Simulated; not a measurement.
# PbF2 (model cell, started as rutile): following an unstable mode, part 2 of 2

Which phase does PbF2 (model cell, started as rutile) fall into along its unstable mode, and how much energy does it gain?

DFT PBEsol, scalar-relativistic, plane waves, PAW.

So far. Step 4 (The mode frozen in, largest atomic shift 0.32 Å): The run ends at a pressure of -0.64 GPa, with forces up to 0.13 eV/Å. Step 5 (Energy along the mode, all amplitudes (two of the runs …): The lowest of the steps tried is at 0.32 Å, 4.04 meV/atom below the parent; the bottom of the well need not coincide with a step.

The structure was built from a prototype and need not be the compound's stable phase.

## (6) Relaxation from the frozen mode

Starting from the lowest point found, all atoms and the cell are let go, so that strain and other modes of the same symmetry can join in.

The input, input.yaml:

```yaml
crystal:
  lattice:
    - [5.5955789177, 0.0, 0.0]
    - [0.0, 5.5955789177, 0.0]
    - [0.0, 0.0, 7.7761009538]
  atoms:
    - { symbol: Pb, position: [-0.0079427055, 0.0079427055, 0.0] }
    - { symbol: Pb, position: [0.0079427055, -0.0079427055, 0.5] }
    - { symbol: Pb, position: [0.5079427055, 0.5079427055, 0.25] }
    - { symbol: Pb, position: [0.4920572945, 0.4920572945, 0.75] }
    - { symbol: F, position: [0.3308032295, 0.2846582925, 0.0337959966] }
    - { symbol: F, position: [0.2846582925, 0.3308032295, 0.4662040034] }
    - { symbol: F, position: [0.7153417075, 0.6691967705, -0.0337959966] }
    - { symbol: F, position: [0.6691967705, 0.7153417075, 0.5337959966] }
    - { symbol: F, position: [0.7846582925, 0.1691967705, 0.2837959966] }
    - { symbol: F, position: [0.8308032295, 0.2153417075, 0.7162040034] }
    - { symbol: F, position: [0.1691967705, 0.7846582925, 0.2162040034] }
    - { symbol: F, position: [0.2153417075, 0.8308032295, 0.7837959966] }
kpoints:
  mp_grid: { grid: [4, 4, 4] }
hamiltonian:
  xc: pbesol
scf:
  occupations: { method: fixed }
output:
  forces: true
  stress: true
  eigenvalues: true
relax:
  adjacent_minimum: "off"
  f_tol: 0.002
  max_steps: 120
  cell: { stress_tol: 0.03 }
```

The run is started by

```
dft run input.yaml --threads 8 --pin off --max-ram 14336MiB --backend cpu --events-out ev --progress --plain --runs-dir out
```

Numbers of over 12 decimals in the logs are rounded to 6 here.

What it wrote:

```text
[...]
Crystal: 12 atoms, lattice volume = 243.474 Å³
Basis set: ecut = 420 eV, 4773 PW (Γ), exchange–correlation on 80×80×108 points (8 copies of the dense FFT grid, shifted against one another)
Bands: 68, of which v1, the nominal top of the filled ones, is band 56 counted from 1 (55 counted from 0)
Symmetry: 8 space group operations
[...]
k-points: 18 of 64
[...]
SCF iter   1: F=—  HF=-53428.167653 eV  |F-HF|=—  |Δ(HF+E_count)|=         —  Δρ=1.23e-2  dr2=2.46e-1  ethr=1.77e-3  ⟨swp⟩=5.0  Hψ=3951  notcnv=0  defer=165
[...]
SCF iter   7: F=-53428.110155 eV  HF=-53428.110155 eV  |F-HF|=2.37e-8  |Δ(HF+E_count)|=   7.85e-7  Δρ=2.76e-6  dr2=2.19e-8  ethr=8.93e-11  ⟨swp⟩=12.4  Hψ=7200  notcnv=0
SCF 1 converged in 7 iterations: F = -53428.110155 eV  dr2 = 2.19e-8
[...]
relax step   1: F+E_penalty+E_count = -53428.11015492 eV  Δ(F+E_penalty+E_count) = +0.000e0 eV  max|allowed force component| = 9.002e-2 eV/Å  Δτ_max = 0.0000 Å  P = -0.641 GPa  Ω = 243.474 Å³  (7 SCF iters, dr2 threshold 1.00e-7 eV, accepted)
Crystal: 12 atoms, lattice volume = 234.757 Å³
Basis set: ecut = 420 eV, 4559 PW (Γ), exchange–correlation on 80×80×108 points (8 copies of the dense FFT grid, shifted against one another)
[...]
iter 1 solved again at ethr=1.14e-4 eV; its pass at ethr=3.10e-3 eV (dr2=1.27e-1 eV) is discarded
[...]
SCF iter   7: F=-53428.195447 eV  HF=-53428.195447 eV  |F-HF|=1.04e-7  |Δ(HF+E_count)|=   3.05e-6  Δρ=4.10e-6  dr2=5.04e-8  ethr=1.07e-9  ⟨swp⟩=11.2  Hψ=6581  notcnv=0
SCF 2 converged in 7 iterations: F = -53428.195447 eV  dr2 = 5.04e-8
[...]
relax step   2: F+E_penalty+E_count = -53428.19544675 eV  Δ(F+E_penalty+E_count) = -8.529e-2 eV  max|allowed force component| = 9.040e-2 eV/Å  Δτ_max = 0.0669 Å  P = +0.299 GPa  Ω = 234.757 Å³  energy of the carried Pulay correction = +2.401e-2 eV  (7 SCF iters, dr2 threshold 1.20e-6 eV, accepted)
Crystal: 12 atoms, lattice volume = 223.318 Å³
Basis set: ecut = 420 eV, 4315 PW (Γ), exchange–correlation on 80×80×108 points (8 copies of the dense FFT grid, shifted against one another)
[...]
SCF iter   7: F=-53428.272347 eV  HF=-53428.272346 eV  |F-HF|=2.38e-7  |Δ(HF+E_count)|=   7.56e-6  Δρ=7.47e-6  dr2=1.56e-7  ethr=8.85e-10  ⟨swp⟩=12.2  Hψ=7355  notcnv=0
SCF 3 converged in 7 iterations: F = -53428.272347 eV  dr2 = 1.56e-7
[...]
relax step   3: F+E_penalty+E_count = -53428.27234661 eV  Δ(F+E_penalty+E_count) = -7.690e-2 eV  max|allowed force component| = 1.244e-1 eV/Å  Δτ_max = 0.1951 Å  P = -1.033 GPa  Ω = 223.318 Å³  energy of the carried Pulay correction = +5.688e-2 eV  (7 SCF iters, dr2 threshold 9.91e-7 eV, accepted)
[... from here on, the SCF cycles and remarks between the steps are left out ...]
relax step   4: F+E_penalty+E_count = -53428.28709092 eV  Δ(F+E_penalty+E_count) = -1.474e-2 eV  max|allowed force component| = 4.730e-2 eV/Å  Δτ_max = 0.0393 Å  P = +0.100 GPa  Ω = 222.241 Å³  energy of the carried Pulay correction = +6.006e-2 eV  (6 SCF iters, dr2 threshold 1.20e-6 eV, accepted)
relax step   5: F+E_penalty+E_count = -53428.29591865 eV  Δ(F+E_penalty+E_count) = -8.828e-3 eV  max|allowed force component| = 2.517e-2 eV/Å  Δτ_max = 0.0363 Å  P = -0.077 GPa  Ω = 221.561 Å³  energy of the carried Pulay correction = +6.207e-2 eV  (7 SCF iters, dr2 threshold 1.40e-7 eV, accepted)
relax step   6: F+E_penalty+E_count = -53428.30008247 eV  Δ(F+E_penalty+E_count) = -4.164e-3 eV  max|allowed force component| = 3.448e-3 eV/Å  Δτ_max = 0.0220 Å  P = +0.031 GPa  Ω = 220.942 Å³  energy of the carried Pulay correction = +6.391e-2 eV  (6 SCF iters, dr2 threshold 7.42e-8 eV, accepted)
relax step   7: F+E_penalty+E_count = -53428.30112351 eV  Δ(F+E_penalty+E_count) = -1.041e-3 eV  max|allowed force component| = 1.960e-3 eV/Å  Δτ_max = 0.0057 Å  P = -0.009 GPa  Ω = 220.615 Å³  energy of the carried Pulay correction = +6.488e-2 eV  (6 SCF iters, dr2 threshold 7.49e-9 eV, accepted)
relax step   8: F+E_penalty+E_count = -53428.27682498 eV  Δ(F+E_penalty+E_count) = +2.430e-2 eV  max|allowed force component| = 1.869e-3 eV/Å  Δτ_max = 0.0000 Å  P = -0.281 GPa  Ω = 220.615 Å³  stress off target by 3.92e-1 GPa  SCF on the basis re-selected at this cell (its energy is not comparable with the rows above)  (7 SCF iters)
relax step   9: F+E_penalty+E_count = -53428.29973618 eV  Δ(F+E_penalty+E_count) = -2.291e-2 eV  max|allowed force component| = 7.525e-3 eV/Å  Δτ_max = 0.0474 Å  P = +0.237 GPa  Ω = 214.042 Å³  energy of the carried Pulay correction = +1.932e-2 eV  (7 SCF iters, dr2 threshold 3.84e-7 eV, accepted)
relax step  10: F+E_penalty+E_count = -53428.29416523 eV  Δ(F+E_penalty+E_count) = +5.571e-3 eV  max|allowed force component| = 2.457e-3 eV/Å  Δτ_max = 0.0205 Å  P = -0.005 GPa  Ω = 216.769 Å³  energy of the carried Pulay correction = +1.149e-2 eV  (6 SCF iters, dr2 threshold 1.54e-7 eV, accepted)
relax step  11: F+E_penalty+E_count = -53428.29455772 eV  Δ(F+E_penalty+E_count) = -3.925e-4 eV  max|allowed force component| = 2.088e-4 eV/Å  Δτ_max = 0.0016 Å  P = -0.002 GPa  Ω = 216.640 Å³  energy of the carried Pulay correction = +1.186e-2 eV  (6 SCF iters, dr2 threshold 3.77e-10 eV, accepted)
relax step  12: F+E_penalty+E_count = -53428.28473161 eV  Δ(F+E_penalty+E_count) = +9.826e-3 eV  max|allowed force component| = 2.668e-4 eV/Å  Δτ_max = 0.0000 Å  P = -0.073 GPa  Ω = 216.640 Å³  stress off target by 1.07e-1 GPa  SCF on the basis re-selected at this cell (its energy is not comparable with the rows above)  (6 SCF iters)
relax step  13: F+E_penalty+E_count = -53428.28845724 eV  Δ(F+E_penalty+E_count) = -3.726e-3 eV  max|allowed force component| = 3.471e-3 eV/Å  Δτ_max = 0.0085 Å  P = +0.019 GPa  Ω = 215.544 Å³  energy of the carried Pulay correction = +3.324e-3 eV  (6 SCF iters, dr2 threshold 2.88e-8 eV, accepted)
relax step  14: F+E_penalty+E_count = -53428.28832741 eV  Δ(F+E_penalty+E_count) = +1.298e-4 eV  max|allowed force component| = 1.226e-3 eV/Å  Δτ_max = 0.0018 Å  P = -0.007 GPa  Ω = 215.599 Å³  energy of the carried Pulay correction = +3.164e-3 eV  (6 SCF iters, dr2 threshold 2.35e-9 eV, accepted)
[...]
SCF iter   5: F=-53428.285431 eV  HF=-53428.285431 eV  |F-HF|=3.64e-11  |Δ(HF+E_count)|=  1.24e-10  Δρ=1.12e-7  dr2=2.97e-11  ethr=1.00e-12  ⟨swp⟩=12.2  Hψ=6997  notcnv=0
SCF 15 converged in 5 iterations: F = -53428.285431 eV  dr2 = 2.97e-11
relax step  15: F+E_penalty+E_count = -53428.28543121 eV  Δ(F+E_penalty+E_count) = +2.896e-3 eV  max|allowed force component| = 1.235e-3 eV/Å  Δτ_max = 0.0000 Å  P = -0.019 GPa  Ω = 215.599 Å³  stress off target by 2.80e-2 GPa  SCF on the basis re-selected at this cell (its energy is not comparable with the rows above)  (5 SCF iters)
[...]
SCF converged after 5 iterations
Free energy (F): -53428.285431 eV
[...]
Internal energy: -53428.285431 eV  (E = F + TS)
E sigma→0 (E₀):  -53428.285431 eV
Fermi energy:    4.336080 eV
[...]
--- Forces (eV/Å), atoms counted from 1 ---
  atom   1  Pb     0.00123518    -0.00123518     0.00000000
  atom   2  Pb    -0.00123518     0.00123518     0.00000000
  atom   3  Pb    -0.00123518    -0.00123518    -0.00000000
  atom   4  Pb     0.00123518     0.00123518    -0.00000000
  atom   5  F      0.00027159     0.00037839     0.00031331
  atom   6  F      0.00037839     0.00027159    -0.00031331
  atom   7  F     -0.00037839    -0.00027159    -0.00031331
  atom   8  F     -0.00027159    -0.00037839     0.00031331
  atom   9  F      0.00037839    -0.00027159     0.00031331
  atom  10  F      0.00027159    -0.00037839    -0.00031331
  atom  11  F     -0.00027159     0.00037839    -0.00031331
  atom  12  F     -0.00037839     0.00027159     0.00031331
  max |Σ_I F_I| component: 8.62e-18 eV/Å
--- Stress (GPa, compression-positive) ---
       -0.028043       0.000000      -0.000000
        0.000000      -0.028043       0.000000
       -0.000000       0.000000      -0.002346
  P = ⅓ Tr σ = -0.0195 GPa (-0.195 kbar)
--- Band table (eV; the first three rows and the last of 18) ---
  k-point 0: bands = [... 52 lower, 2.9094, 4.0424, 4.0424, 4.2527, 9.5404, 9.5404, 10.2925, 10.2925, ... 8 higher]
  k-point 1: bands = [... 52 lower, 2.8705, 3.7693, 4.2066, 4.2747, 9.5188, 9.8498, 10.1842, 10.4343, ... 8 higher]
  k-point 2: bands = [... 52 lower, 3.3118, 3.3118, 4.2842, 4.2842, 9.8167, 9.8167, 10.3527, 10.3527, ... 8 higher]
  k-point 17: bands = [... 52 lower, 4.0731, 4.0731, 4.0731, 4.0731, 9.1603, 9.1603, 9.1603, 9.1603, ... 8 higher]
--- Relaxed structure (12 steps of the walk, 12 accepted, 3 SCFs on fresh bases) ---
  F+E_penalty+E_count = -53428.28543121 eV   max|allowed force component| = 1.235e-3 eV/Å   (the final SCF, on the basis selected at the relaxed cell)
  cell:  # Å, volume = 215.5988 Å³
    - [5.182279, 0, 0.0]
    - [0, 5.182279, 0]
    - [0.0, 0, 8.027953]
  atoms:
    - { symbol: Pb, position: [-0.036345, 0.036345, 0] }
    - { symbol: Pb, position: [0.036345, -0.036345, 0.500000] }
    - { symbol: Pb, position: [0.536345, 0.536345, 0.250000] }
    - { symbol: Pb, position: [0.463655, 0.463655, 0.750000] }
    - { symbol: F, position: [0.361381, 0.264731, 0.048705] }
    - { symbol: F, position: [0.264731, 0.361381, 0.451295] }
    - { symbol: F, position: [0.735269, 0.638619, -0.048705] }
    - { symbol: F, position: [0.638619, 0.735269, 0.548705] }
    - { symbol: F, position: [0.764731, 0.138619, 0.298705] }
    - { symbol: F, position: [0.861381, 0.235269, 0.701295] }
    - { symbol: F, position: [0.138619, 0.764731, 0.201295] }
    - { symbol: F, position: [0.235269, 0.861381, 0.798705] }
```

Wall time 45 s (8 threads of Arm Neoverse V2, shared host); peak memory 1.1 GiB; 5.6 min of CPU time.

Relaxation path:

| step | energy less that of the first step (eV) | largest force component (eV/Å) | pressure (GPa) | volume (Å³) |
| --- | --- | --- | --- | --- |
| 1 | 0.0000 | 0.0900 | -0.64 | 243.47 |
| 2 | -0.0853 | 0.0904 | 0.30 | 234.76 |
| 3 | -0.1622 | 0.1244 | -1.03 | 223.32 |
| 4 | -0.1769 | 0.0473 | 0.10 | 222.24 |
| 5 | -0.1858 | 0.0252 | -0.08 | 221.56 |
| 6 | -0.1899 | 0.0034 | 0.03 | 220.94 |
| 7 | -0.1910 | 0.0020 | -0.01 | 220.62 |
| 8* | -0.1667 | 0.0019 | -0.28 | 220.62 |
| 9 | -0.1896 | 0.0075 | 0.24 | 214.04 |
| 10 | -0.1840 | 0.0025 | -0.01 | 216.77 |
| 11 | -0.1844 | 0.0002 | 0.00 | 216.64 |
| 12* | -0.1746 | 0.0003 | -0.07 | 216.64 |
| 13 | -0.1783 | 0.0035 | 0.02 | 215.54 |
| 14 | -0.1782 | 0.0012 | -0.01 | 215.60 |
| 15* | -0.1753 | 0.0012 | -0.02 | 215.60 |

Relaxation steps marked * repeat the geometry before them on a plane-wave basis chosen anew for their cell, so energy and pressure can jump there.

The run keeps the 8 symmetry operations that it works with, so distortions that break them were not tested.

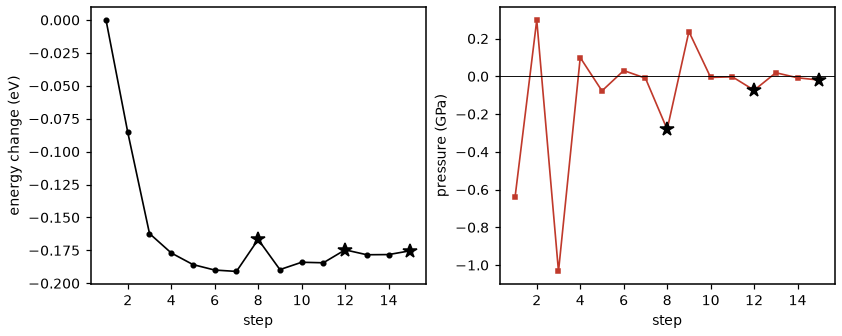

Energy and pressure along the relaxation. Stars mark steps on a basis chosen anew.

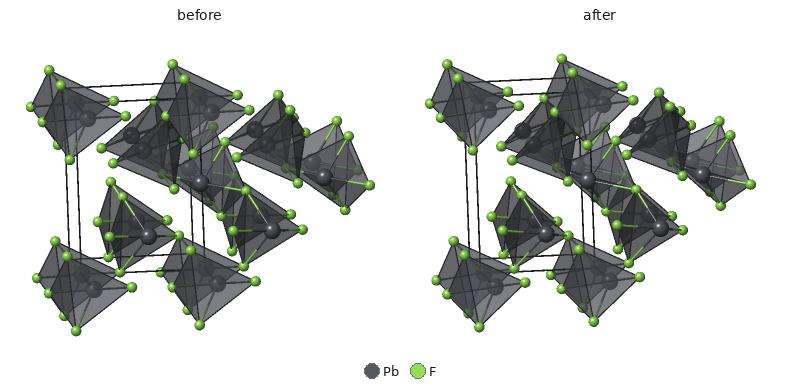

The structure before and after the relaxation, drawn at the same scale.

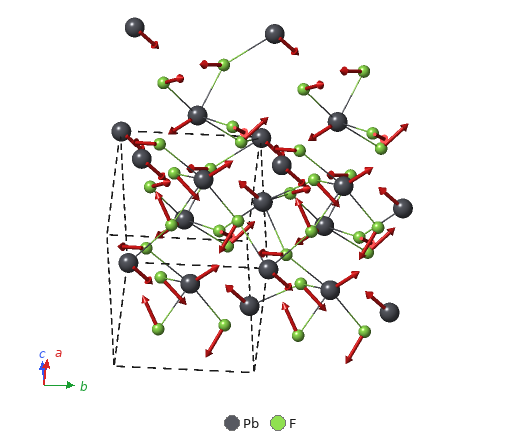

Displacements in the relaxation, exaggerated, measured against the changing cell; the longest in the cell stands for 0.22 Å. Bonds to atoms that aren't drawn are left out. 2×2×1 cells are drawn. Some periodic images of atoms are drawn too.

```csv
"conventional cell, symmetrised",before,after,change
a (Å),5.596,5.182,-7.4 %
b (Å),5.596,5.182,-7.4 %
c (Å),7.776,8.028,+3.2 %
volume (Å³/atom),20.29,17.97,-11.4 %
```

The atoms that moved most (Å, as changes of fractional coordinates times the final cell):

```csv
atom,dx,dy,dz,length
F9,-0.103,-0.158,0.120,0.224
F5,0.158,-0.103,0.120,0.224
F11,-0.158,-0.103,-0.120,0.224
F10,0.158,0.103,-0.120,0.224
F6,-0.103,0.158,-0.120,0.224
F8,-0.158,0.103,0.120,0.224
F7,0.103,-0.158,-0.120,0.224
F12,0.103,0.158,0.120,0.224
```

The relaxed structure:

```xyz
12
Lattice="5.1823 0.0000 0.0000 0.0000 5.1823 0.0000 0.0000 0.0000 8.0280" Properties=species:S:1:pos:R:3 pbc="T T T"
Pb   -0.1883    0.1883    0.0000
Pb    0.1883   -0.1883    4.0140
Pb    2.7795    2.7795    2.0070
Pb    2.4028    2.4028    6.0210
F     1.8728    1.3719    0.3910
F     1.3719    1.8728    3.6230
F     3.8104    3.3095   -0.3910
F     3.3095    3.8104    4.4050
F     3.9631    0.7184    2.3980
F     4.4639    1.2192    5.6300
F     0.7184    3.9631    1.6160
F     1.2192    4.4639    6.4120
```

Numbers from this step:

```
pressure          : -0.01948 GPa
gap on the k-mesh : 4.141 eV
volume per atom   : 17.97 Å³
```

The distorted start has space group P4_32_12; the relaxation ends in P4_32_12.

## (7) The phases reached

The phases reached along the modes that were followed are set side by side.

Energies are those of the first relaxation, on the mesh of the frozen mode; space group, volume and gap are those of the last relaxation. Phases, by row:

```
            mode frozen in  space group  energy from parent (meV/atom)  volume (Å³/atom)  gap on mesh (eV)  lowest zone-centre optical mode (cm⁻¹)  largest shift (Å)
                    parent     P4_2/mnm                              0             20.29             3.629                                       –                  –
q = (0, 0, -0.5), 60i cm⁻¹         Cmcm                          -5.13             19.54             3.716                                       –              0.324
q = (0, 0, -0.5), 60i cm⁻¹     P4_12_12                         -18.65             17.97             4.141                                       –              0.529
q = (0, 0, -0.5), 60i cm⁻¹     P4_32_12                         -18.65             17.97             4.141                                       –              0.529
```

## (8) Outcome

```yaml
unstable_mode_of_the_parent: q = (0, 0, -0.5), 60i cm⁻¹
depth_at_the_lowest_point_sampled: 4.04 meV/atom
largest_atomic_shift_at_that_point: 0.32 Å
space_group_reached_within_0p01_a: P4_32_12
energy_gained_over_the_parent_first_relaxation_on_the_mesh_of_the_frozen_mode: 18.7 meV/atom
volume_per_atom_phase_reached: 18.0 Å³
gap_on_the_k_mesh_phase_reached: 4.14 eV
```

**Reading.** Along this mode the structure falls into P4_32_12, 18.7 meV/atom below the parent. At the parent's cell the well is 4.045 meV/atom deep on the steps tried, with its lowest point at a shift of 0.32 Å. Relaxing atoms and cell changes the gain by +14.61 meV/atom against the lowest step (energies at zero smearing). Most of the total comes from this relaxation. The modes of the phase reached were not computed on this path. Of the 3 patterns followed to their end from this parent, this one reaches the lowest energy. Each path keeps the symmetry of its pattern, so a lower phase may lie along a pattern not tried. The q mesh is too sparse to interpolate, so only the solved wavevectors are given. The program warns that the interpolation holds no quadrupole term, so branches close to Γ can be off in this crystal. The volume moved by more than a tenth on the k mesh of the start, so the energy gain is rough. Spin-orbit coupling is left out, which can matter for the heavy elements here. The starting cell was built on a prototype and not taken from a measurement, so the phase need not exist.

[Logs are printed without paths, hosts, clocks, repeated set-up lines and the standing remarks that a program may print on its own settings, such as how far it seeks lower states.]

[Hosts, paths, dates, database ids (printed as entryN), source tags and the programs' standing remarks are cut or masked in the printed files.]
